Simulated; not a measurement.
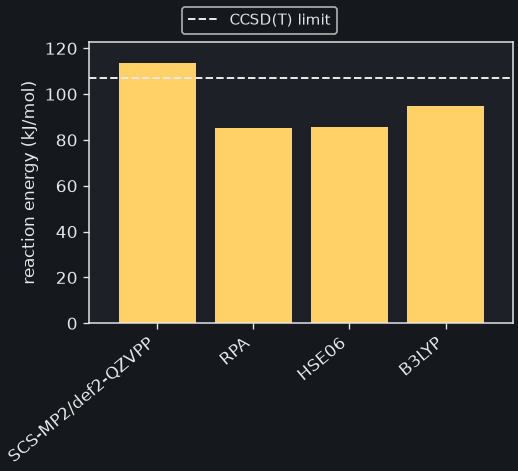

Electronic reaction energy of KHO ([OH][K]) + H₂ ([H][H]) → KH ([KH]) + H₂O (O) (SMILES in brackets) at several levels (functionals in def2-TZVPP unless a basis is named), isolated molecules at PBE0-D4 triple-zeta geometries, minima by their frequencies, no zero-point or thermal terms. The line is frozen-core CCSD(T) at the basis limit (MP2 extrapolated from triple and quadruple zeta, plus CCSD(T) less MP2 in a smaller set). RPA holds a correlation term that converges slowly with the basis, so part of the distance to the limit is basis error. The distance of SCS-MP2/def2-QZVPP to the limit includes basis error. The limit lies 16.1 kJ/mol from CCSD(T)/def2-TZVPP, so the line itself is uncertain by a part of that.

Q: What do zero-point energy and temperature add?

A: Zero-point change 5.2 kJ/mol; at 298.15 K and 1 bar the CCSD(T) limit plus thermal terms gives an enthalpy of reaction of 111.2 and a free energy of 104.9 kJ/mol (harmonic PBE0-D4 modes, ideal gas).

Q: Give the values.

A:
| level | kJ/mol | less CCSD(T) limit |
| --- | --- | --- |
| SCS-MP2/def2-QZVPP | 113.8 | 6.6 |
| RPA | 85.1 | −22.1 |
| HSE06 | 85.8 | −21.4 |
| B3LYP | 94.7 | −12.5 |
| CCSD(T) limit | 107.2 | 0.0 |

Note: no scalar relativity up to krypton; outer-core shells are correlated without core-valence functions, which makes the correlated values less sure.
